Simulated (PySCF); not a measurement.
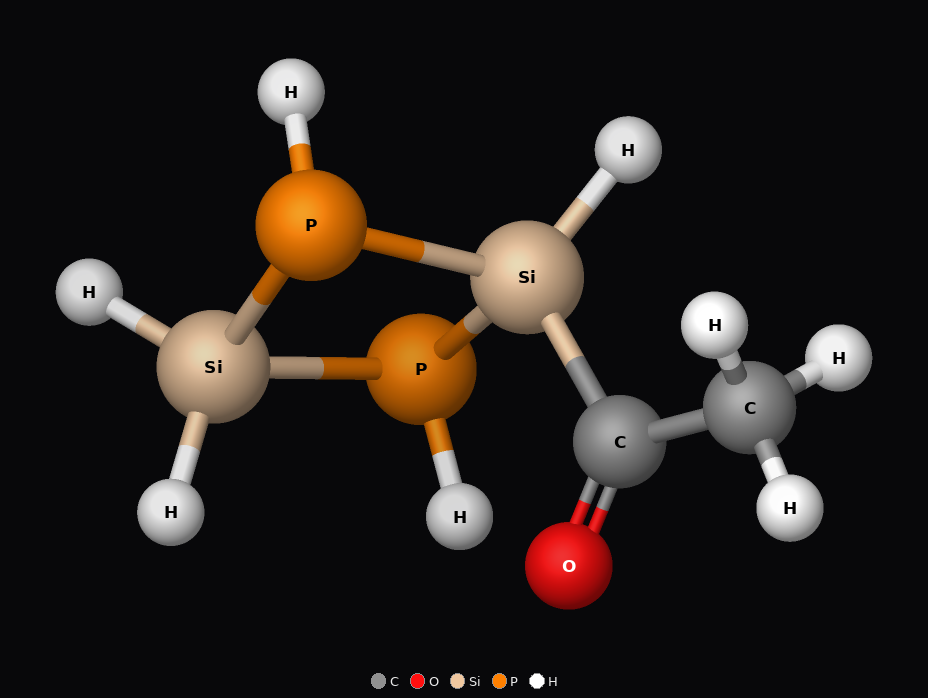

The geometry was computed by an optimisation with GFN2-xTB. No frequency run is at hand to confirm it as a minimum. Properties computed with B3LYP/pcJ-1, gas phase (PySCF 2.14.0).

**Estimate the dipole moment.**

1.97 D.

The geometry is semi-empirical. Around P, Si such bond lengths and angles can be off by a tenth of an ångström or more and by several degrees, and values that hang on the shape move with them.

Run time: the B3LYP/pcJ-1 indirect spin-spin coupling run behind this (15 atoms in its input) took 4.3 min (wall time) on one thread of Arm Neoverse N1, with a peak memory of 1.2 GiB. The host was shared with other jobs.
